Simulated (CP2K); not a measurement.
# H2S (hydrogen sulfide): a chain of runs

Wanted: a geometry optimisation (singlet H2S, PBE-D3(0)/SZV-MOLOPT-GTH), then energy and forces (triplet H2S, UPBE-D3(0)/SZV-MOLOPT-GTH), then a geometry optimisation (triplet H2S, UPBE-D3(0)/SZV-MOLOPT-GTH), then a structure relaxation (triplet H2S, UPBE-D3(0)/SZV-MOLOPT-GTH) of H2S. 

Program for the calculation: CP2K 2026.2.

## (1) The system as given

H2S: 3 atoms, total charge 0, spin state singlet. As SMILES, `S`. Geometry: relaxed at PBE0-D4/def2-TZVP. The run starts from this shape.

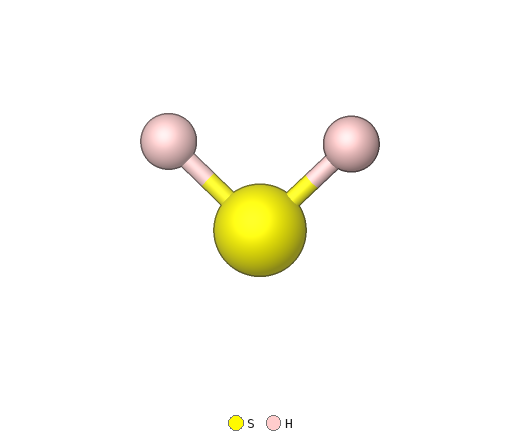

Viewed from a chosen angle; sulfur yellow, hydrogen pink.

## (2) A structure relaxation at PBE-D3(0)/SZV-MOLOPT-GTH (core potential, ngrids 5) (run 1)

Input file molecule.xyz:

```xyz
3

S      0.495500    -0.280600     0.243900
H      0.097900     0.997700     0.162400
H     -0.593400    -0.717100    -0.406300
```

Input file run.inp:

```
&FORCE_EVAL
   METHOD Quickstep
   &DFT
      BASIS_SET_FILE_NAME BASIS_MOLOPT
      POTENTIAL_FILE_NAME GTH_POTENTIALS
      &QS
         METHOD GAPW
         EPS_DEFAULT 1.0E-10
      &END QS
      &MGRID
         CUTOFF 270
         REL_CUTOFF 40
         NGRIDS 5
      &END MGRID
      &POISSON
         PERIODIC NONE
         POISSON_SOLVER MULTIPOLE
      &END POISSON
      &SCF
         SCF_GUESS ATOMIC
         EPS_SCF 5.0E-07
         MAX_SCF 80
         ADDED_MOS 3
         &DIAGONALIZATION
            ALGORITHM STANDARD
         &END DIAGONALIZATION
         &MIXING
            METHOD BROYDEN_MIXING
            ALPHA 0.3
            NBUFFER 8
         &END MIXING
      &END SCF
      &XC
         &XC_FUNCTIONAL PBE
         &END XC_FUNCTIONAL
         &VDW_POTENTIAL
            POTENTIAL_TYPE PAIR_POTENTIAL
            &PAIR_POTENTIAL
               TYPE DFTD3
               PARAMETER_FILE_NAME dftd3.dat
               REFERENCE_FUNCTIONAL PBE
               R_CUTOFF 15
            &END PAIR_POTENTIAL
         &END VDW_POTENTIAL
      &END XC
      &PRINT
         &MOMENTS
            PERIODIC F
            REFERENCE COM
            MAX_MOMENT 1
         &END MOMENTS
         &MULLIKEN OFF
         &END MULLIKEN
         &HIRSHFELD OFF
         &END HIRSHFELD
      &END PRINT
   &END DFT
   &SUBSYS
      &CELL
         ABC 7.5 8.1 7.1
         PERIODIC NONE
      &END CELL
      &TOPOLOGY
         COORD_FILE_NAME molecule.xyz
         COORD_FILE_FORMAT XYZ
         &CENTER_COORDINATES
         &END CENTER_COORDINATES
      &END TOPOLOGY
      &KIND S
         BASIS_SET SZV-MOLOPT-GTH-q6
         POTENTIAL GTH-PBE-q6
      &END KIND
      &KIND H
         BASIS_SET SZV-MOLOPT-GTH-q1
         POTENTIAL GTH-PBE-q1
      &END KIND
   &END SUBSYS
&END FORCE_EVAL

&MOTION
   &GEO_OPT
      OPTIMIZER LBFGS
      MAX_ITER 60
      MAX_FORCE 4.5E-04
      RMS_FORCE 3.0E-04
   &END GEO_OPT
   &PRINT
      &TRAJECTORY
         &EACH
            GEO_OPT 1
         &END EACH
      &END TRAJECTORY
      &FORCES ON
         &EACH
            GEO_OPT 1
         &END EACH
      &END FORCES
      &RESTART OFF
      &END RESTART
      &RESTART_HISTORY OFF
      &END RESTART_HISTORY
   &END PRINT
&END MOTION

&GLOBAL
   PROJECT run
   RUN_TYPE GEO_OPT
   PRINT_LEVEL LOW
&END GLOBAL
```

On the command line:

```bash
$ OMP_NUM_THREADS=2 cp2k.psmp -i run.inp > run.out 2>&1
```

The program printed, shortened:

```text
CP2K| version string:                                       CP2K version 2026.2
[...]
 GLOBAL| Method name                                                        CP2K
[...]
 GLOBAL| Run type                                                        GEO_OPT
[...]
                             - Atoms:                                          3
[...]
                             - Spherical basis functions:                      6
[...]
 Number of electrons:                                                          8
[...]
     1 NoMix/Diag. 0.30E+00    0.3     0.62910554       -10.7754198049 -1.08E+01
[...]
  *** SCF run converged in    15 steps ***
[...]
 ENERGY| Total FORCE_EVAL ( QS ) energy [hartree]            -11.176084709149283
[...]
 OPT| Step number                                                              1
[...]
 OPT| Total energy [hartree]                                      -11.1776303757
[...]
 OPT| Step number                                                              3
[...]
 OPT| Total energy [hartree]                                      -11.1777468177
[...]
 OPT| Step number                                                              4
[...]
 OPT| Total energy [hartree]                                      -11.1777484284
[...]
     2 Broy./Diag. 0.30E+00    0.3     0.00000016       -11.1777487077 -2.79E-07
  *** SCF run converged in     2 steps ***
[...]
  Overlap energy of the core charge distribution:               0.00000054505530
  Self energy of the core charge distribution:                -27.00050149835691
  Core Hamiltonian energy:                                      7.75719210023707
  Hartree energy:                                              11.00377825333955
  Exchange-correlation energy:                                 -3.21009368582620
  Dispersion energy:                                           -0.00002234086752
[...]
 ENERGY| Total FORCE_EVAL ( QS ) energy [hartree]            -11.177748707724421
[...]
```

Run time: 26 s. Hardware: 2 threads of Arm Neoverse N1, shared host; peak memory 0.47 GiB.

Step by step:

| step | energy from the first frame kept (eV) |
| --- | --- |
| 0 | 0.0000 |
| 1 | -0.0421 |
| 2 | -0.0452 |
| 3 | -0.0452 |
| 4 | -0.0453 |
| 5 | -0.0453 |

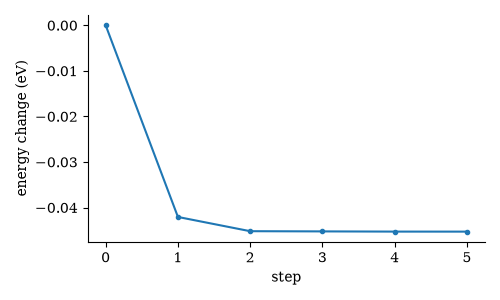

Energy along the run.

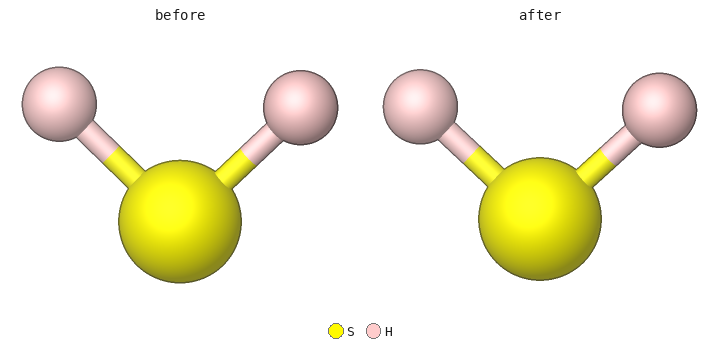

Before and after, at one scale.

After the run. Bond lengths: S1–H2 1.306 Å, S1–H3 1.306 Å. Angles: H2–S1–H3 94.4°.

## (3) The triplet: energy and forces at UPBE-D3(0)/SZV-MOLOPT-GTH (core potential, ngrids 5) (run 2)

Input file molecule.xyz:

```xyz
3

S      4.272153     3.641683     3.864300
H      3.904760     4.893213     3.796445
H      3.219956     3.194189     3.232853
```

Input file mol.inp:

```
&GLOBAL
    PROJECT mol
    RUN_TYPE ENERGY_FORCE
    PRINT_LEVEL MEDIUM
&END GLOBAL
&FORCE_EVAL
    METHOD QUICKSTEP
    &DFT
        BASIS_SET_FILE_NAME BASIS_MOLOPT
        POTENTIAL_FILE_NAME GTH_POTENTIALS
        CHARGE 0
        MULTIPLICITY 3
        LSD T
        &QS
            METHOD GAPW
            EPS_DEFAULT 1.0E-10
        &END QS
        # real-space grids
        &MGRID
            CUTOFF 270
            REL_CUTOFF 40
            NGRIDS 5
        &END MGRID
        # no periodic images
        &POISSON
            PERIODIC NONE
            POISSON_SOLVER MULTIPOLE
        &END POISSON
        &SCF
            SCF_GUESS ATOMIC
            EPS_SCF 5.0E-07
            MAX_SCF 30
            &OT ON
                MINIMIZER DIIS
                PRECONDITIONER FULL_ALL
            &END OT
            &OUTER_SCF
                EPS_SCF 5.0E-07
                MAX_SCF 8
            &END OUTER_SCF
        &END SCF
        # exchange and correlation
        &XC
            &XC_FUNCTIONAL PBE
            &END XC_FUNCTIONAL
            &VDW_POTENTIAL
                POTENTIAL_TYPE PAIR_POTENTIAL
                &PAIR_POTENTIAL
                    TYPE DFTD3
                    PARAMETER_FILE_NAME dftd3.dat
                    REFERENCE_FUNCTIONAL PBE
                    R_CUTOFF 15
                &END PAIR_POTENTIAL
            &END VDW_POTENTIAL
        &END XC
        # extra output
        &PRINT
            &MOMENTS
                PERIODIC F
                REFERENCE COM
                MAX_MOMENT 1
            &END MOMENTS
            &MO_CUBES
                NLUMO 3
                NHOMO -1
                WRITE_CUBE F
            &END MO_CUBES
            &HIRSHFELD OFF
            &END HIRSHFELD
        &END PRINT
    &END DFT
    &SUBSYS
        &CELL
            ABC [angstrom] 7.5 8.1 7
            PERIODIC NONE
        &END CELL
        &TOPOLOGY
            COORD_FILE_NAME molecule.xyz
            COORD_FILE_FORMAT XYZ
            &CENTER_COORDINATES
            &END CENTER_COORDINATES
        &END TOPOLOGY
        &KIND S
            BASIS_SET SZV-MOLOPT-GTH-q6
            POTENTIAL GTH-PBE-q6
        &END KIND
        &KIND H
            BASIS_SET SZV-MOLOPT-GTH-q1
            POTENTIAL GTH-PBE-q1
        &END KIND
    &END SUBSYS
    # extra output
    &PRINT
        &FORCES ON
        &END FORCES
    &END PRINT
&END FORCE_EVAL
```

On the command line:

```bash
$ OMP_NUM_THREADS=2 cp2k.psmp -i mol.inp > mol.out 2>&1
```

The program printed, shortened:

```text
[...]
 DFT| Charge                                                                   0
[...]
 FUNCTIONAL| PBE:
[...]
 QS| Method:                                                                GAPW
[...]
 QS| Density cutoff [a.u.]:                                                135.0
[...]
 QS| Relative density cutoff [a.u.]:                                        20.0
[...]
                             - Atoms:                                          3
[...]
                             - Spherical basis functions:                      6
[...]
 Number of electrons:                                                          5
[...]
  *** SCF run converged in    26 steps ***
[...]
  Overlap energy of the core charge distribution:               0.00000054505730
  Self energy of the core charge distribution:                -27.00050149835691
  Core Hamiltonian energy:                                      8.32276158604731
  Hartree energy:                                              10.91364235500334
  Exchange-correlation energy:                                 -3.28391230821437
  Dispersion energy:                                           -0.00002234090343
[...]
 ENERGY| Total FORCE_EVAL ( QS ) energy [hartree]            -10.807048494576291
[...]
```

It took 14 s on 2 threads of Arm Neoverse N1, shared host; peak memory 0.38 GiB.

(Part 1 of 3 ends here.)
